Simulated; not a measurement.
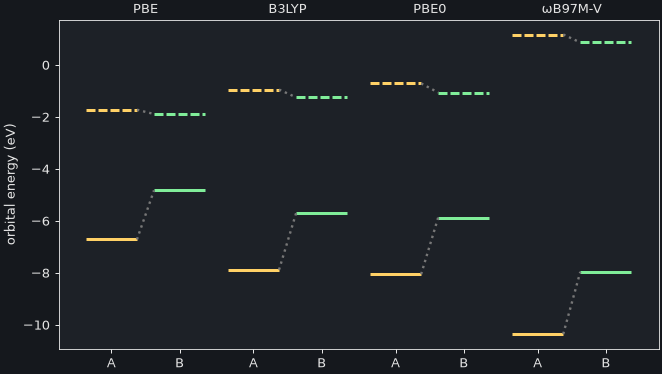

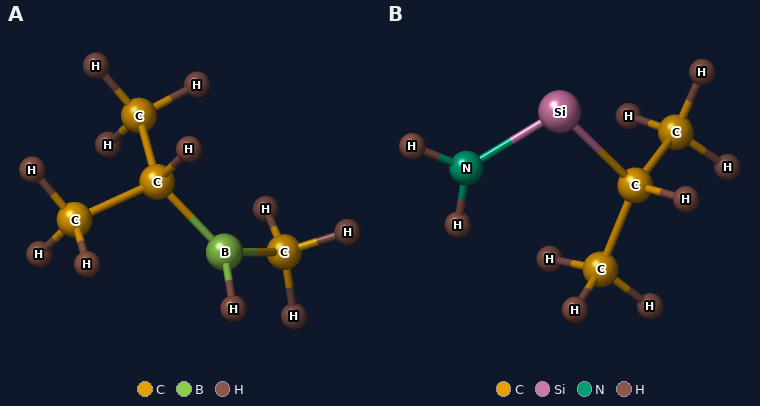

One change: A, C₄H₁₁B (SMILES CBC(C)C), becomes B, C₃H₉NSi (SMILES CC(C)[Si]N). CH₄B (bound through B) on C is replaced by SiNH₂ (bound through Si). HOMO (solid) and LUMO (dashed) computed in def2-TZVPP at PBE0-D4/def2-TZVP geometries, both minima by their frequencies, gas phase. Empty levels above zero depend strongly on the basis.

Q: What does the change do to HOMO and LUMO?

A: PBE: the HOMO rises by 1.89 eV, the LUMO falls by 0.17 eV, and the separation goes from 4.99 to 2.94 eV. B3LYP: the HOMO rises by 2.18 eV, the LUMO falls by 0.30 eV, and the separation goes from 6.93 to 4.46 eV. PBE0: the HOMO rises by 2.18 eV, the LUMO falls by 0.35 eV, and the separation goes from 7.34 to 4.81 eV. ωB97M-V: the HOMO rises by 2.39 eV, the LUMO falls by 0.31 eV, and the separation goes from 11.52 to 8.83 eV.

Q: Do the functionals agree on the effect?

A: They agree on the direction for both levels; the HOMO shift lies between 1.89 and 2.39 eV and the LUMO shift between −0.35 and −0.17 eV, while the separations themselves differ by up to 6.5 eV between functionals.

Note: one conformer of each flexible molecule.
